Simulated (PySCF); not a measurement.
# C$_{4}$H$_{6}$NOSi (doublet): what the fields show

```xyz
13

N    -2.2958    0.0862    1.6661
C    -1.7425   -0.0188    0.6707
C    -0.9956   -0.1057   -0.5687
C     0.2497   -0.9918   -0.3649
C     1.3095   -0.1237    0.3091
Si    0.9039    1.6157   -0.3929
O    -0.5838    1.1793   -0.9628
H    -1.6574   -0.5070   -1.3479
H     0.6002   -1.3072   -1.3495
H    -0.0048   -1.8793    0.2166
H     1.1609   -0.1182    1.3915
H     2.3094   -0.5060    0.1193
H     0.7418    2.6770    0.5957
```

Geometry: GFN2-xTB.

Level of theory: UKS B3LYP, pcH-1 on C H N O Si, non-relativistic, mean-field spin-orbit, GIAO (PySCF).

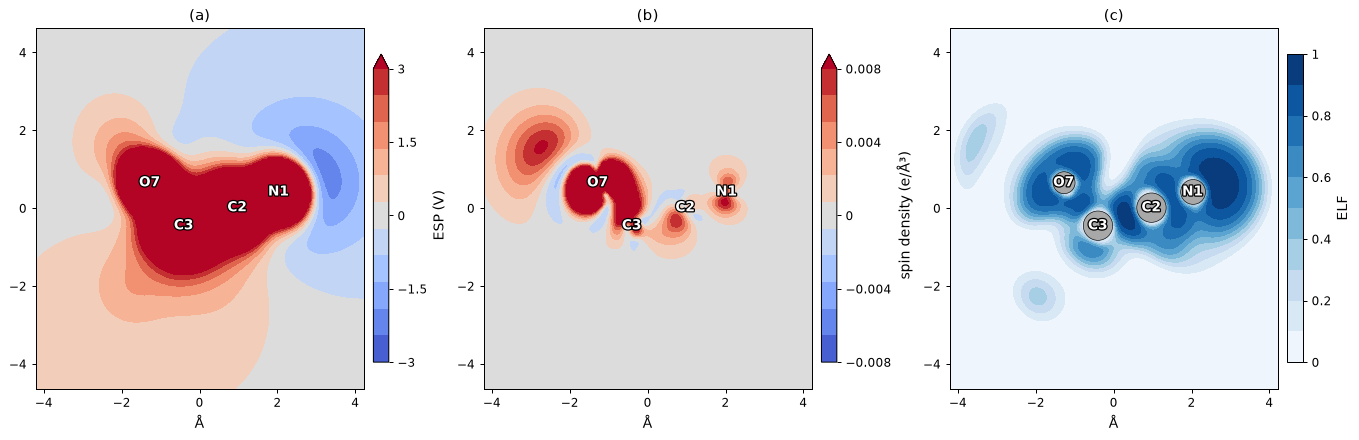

Figure 1. (a) electrostatic potential; (b) spin density (α minus β); (c) ELF on the plane of atoms C2, C3 and O7. Grey discs cover the atomic cores in the ELF map.

What does the map show?

Answer. Atoms in the plane: N, C and O. C–N (1.14 Å): the ELF peaks at about 0.85 between the atoms (a short, multiple covalent bond). C–O (1.41 Å): the ELF peaks at about 0.85 between the atoms: a polar covalent bond. C–C (1.45 Å): the ELF peaks at about 0.95 between the atoms, as expected for a covalent bond. The ELF also peaks beside O7 and N1, away from the bonds: non-bonding electrons, paired or unpaired. The unpaired spin (1 electron) lies mostly on Si6 (about 0.7), H13 (about 0.1) and O7 (about 0.1), in electrons by Hirshfeld's partition. In this plane, outside the dense part of the molecule, the potential is most negative (−2.2 V) near N1.

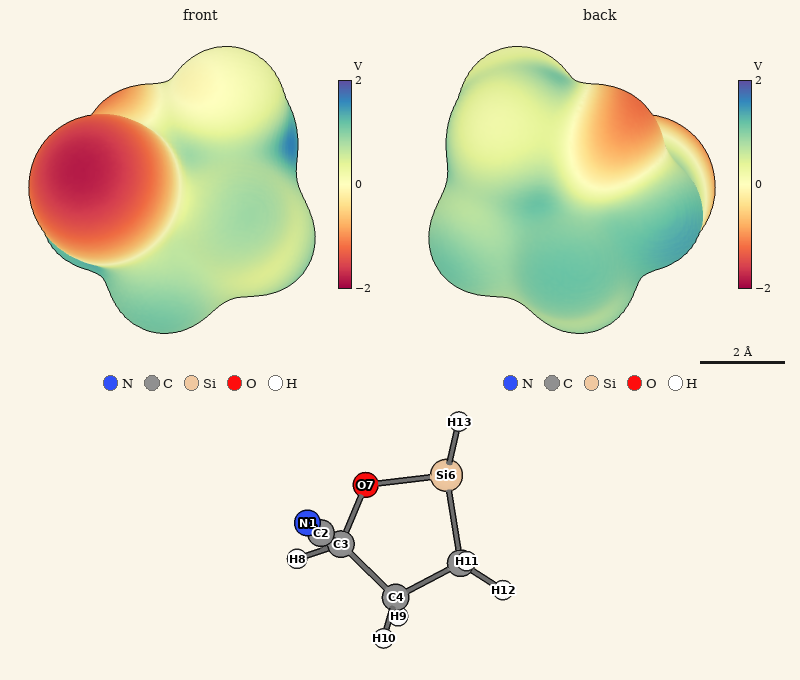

Figure 2. The electrostatic potential painted on the density surface at 0.002 e/bohr³, seen from the front and from behind; red is negative and blue positive. The bare structure is drawn below in the same view.

Which sites attract a positive test charge, and which a negative one?

Answer. A positive charge is drawn to the negative regions and a negative charge to the positive ones. The most negative region (about −1.8 V) lies over N1, the most positive (about +1.5 V) over Si6. N1 is a likely acceptor of a hydrogen bond.

Cost: the PySCF run behind this (13 atoms in its input) took 56 s on one thread of Arm Neoverse V1, with a peak memory of 0.98 GiB. The host was shared with other jobs.
